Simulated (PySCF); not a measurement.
# C$_{5}$H$_{5}$N, SMILES `c1ccncc1`: electronic structure

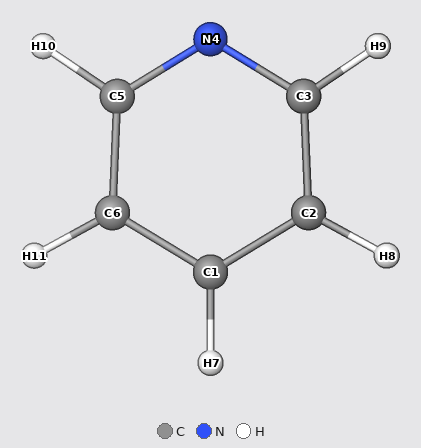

The molecule, with its atoms numbered as below. No frequency check shows the geometry to be a minimum.

Geometry (Å), atoms numbered from 1:

```
C1      -0.0024    1.3736    0.0000
C2      -1.1932    0.6649    0.0000
C3      -1.1321   -0.7208    0.0000
N4       0.0025   -1.3989    0.0000
C5       1.1345   -0.7170    0.0000
C6       1.1909    0.6689    0.0000
H7      -0.0043    2.4544    0.0000
H8      -2.1449    1.1736    0.0000
H9      -2.0334   -1.3205    0.0000
H10      2.0379   -1.3136    0.0000
H11      2.1409    1.1809    0.0000
```

## 1. Removing or adding an electron

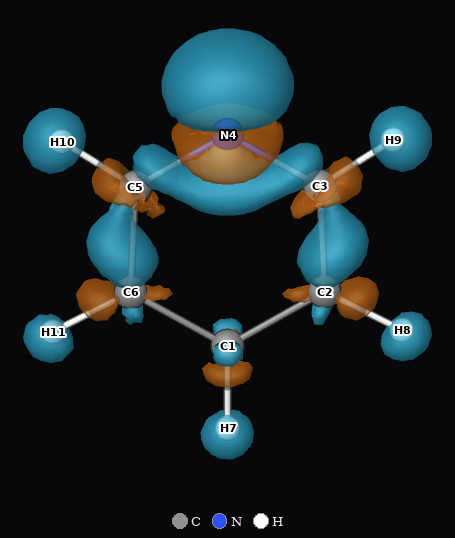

Fukui function f⁻ = ρ(N) − ρ(N−1) at fixed geometry, surfaces at ±0.04 e/Å³ (light blue positive, orange negative).

Computed with PySCF, PBE/6-31+G*, geometry: GFN2-xTB.

**Which atoms respond most to the removal of an electron?**

f⁻ (Hirshfeld-condensed) is largest on N4 (0.28); the vertical ionisation energy is 9.26 eV. Condensed values hint at sites of electrophilic attack but needn't mark the atom that reacts. Orbital relaxation makes it negative in places (0.21 e in all).

## 2. Magnetic shielding

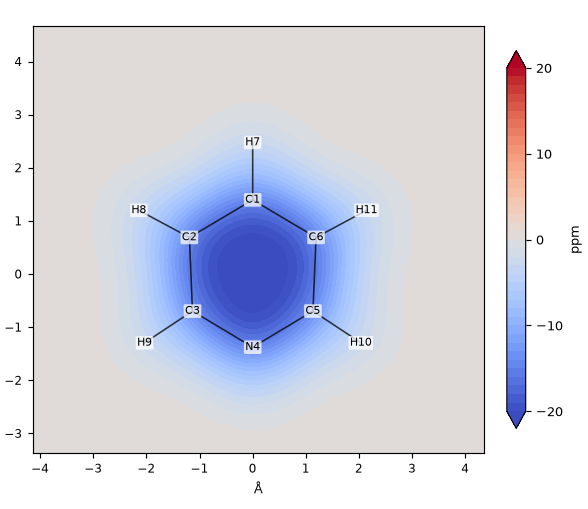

NICSzz (the component normal to the ring) 1.7 Å above the plane of the 6-membered ring C1/C2/C3/N4/C5/C6; GIAO shieldings; atoms are projected onto the map; negative values mean shielding.

Level of theory: PBE0/6-311G** (PySCF), at a geometry from GFN2-xTB.

**What does the map say about the ring?**

It is strongly diatropic (aromatic): NICS(0) = −7.5, NICS(1) = −11.1, NICS(1)zz = −29.4 ppm.

**What absolute proton shieldings does the same calculation give?**

From 23.0 ppm (H9 and H10) to 24.6 ppm (H8 and H11).

## 3. The π system

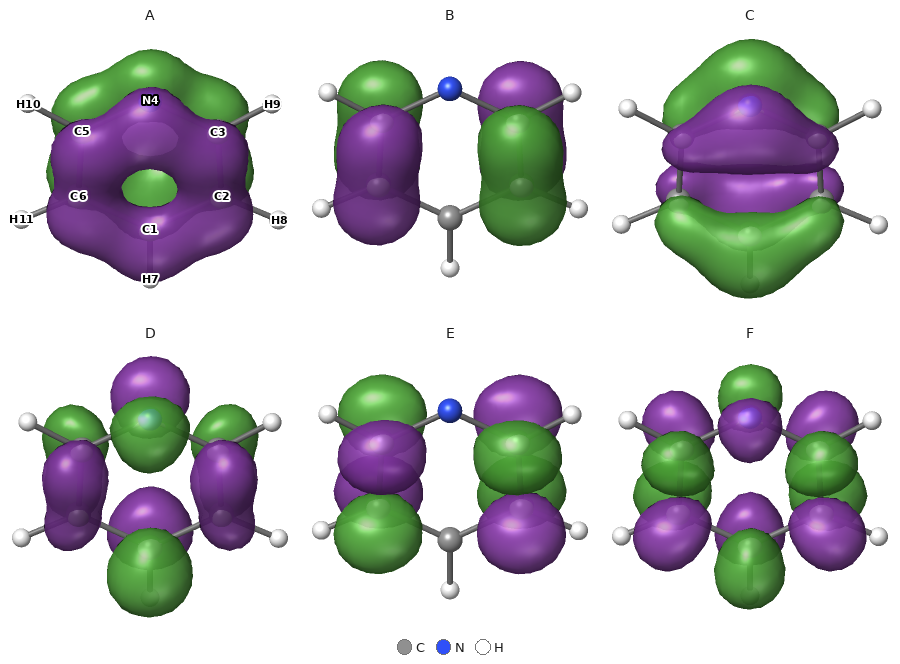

Natural orbitals of the π active space, CASSCF(6,6), singlet state, in order of falling occupation.

Method: def2-SVP basis; geometry: GFN2-xTB; program: PySCF.

**What are the natural occupation numbers?**

A 1.96, B 1.90, C 1.90, D 0.10, E 0.10, F 0.04.

**How multiconfigurational is the state?**

The leading determinant weighs 0.89; the effective number of unpaired electrons, Σ n²(2−n)², is 0.15; the most occupied of the weakly occupied orbitals holds 0.10 e, as in an ordinary closed-shell π system. The active space lowers the energy by 2.06 eV against Hartree–Fock.

**Where does the lowest triplet lie relative to the singlet, at this geometry and within this active space?**

4.63 eV above it by strongly contracted NEVPT2 (+4.08 eV by CASSCF); a small basis tends to put such gaps a few tenths of an eV too high. This is a vertical energy for π states alone; a state that uses lone pairs or σ orbitals may lie lower.

The PySCF runs shown took 97 s, 24 s and 12 s on 1 thread of Intel(R) Xeon(R) 6975P-C (Granite Rapids) (shared host).
